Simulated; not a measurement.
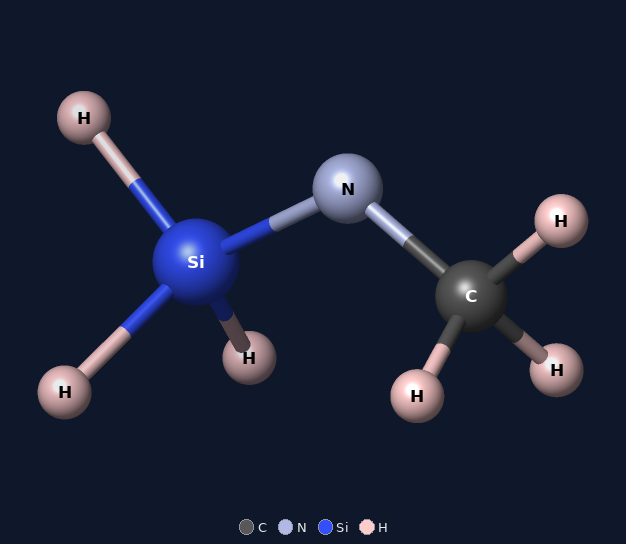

The species has charge −1 and is a spin singlet. The geometry was computed by an optimisation with PBE0-D4/def2-TZVPD. No frequency run is at hand to confirm it as a minimum. Method: RKS PBE0-D4/def2-TZVPPD.

What does the calculation give?

The species is CH₆NSi⁻ (`C[N-][SiH3]`).
- HOMO energy (Kohn–Sham orbital): −0.08 eV
- dispersion correction: −14.8 kJ/mol

Cost: the PBE0-D4/def2-TZVPPD run behind this (9 atoms in its input) needed 3.5 s of wall time on 2 threads of Arm Neoverse V1. The host was shared with other jobs. The program was a development build.
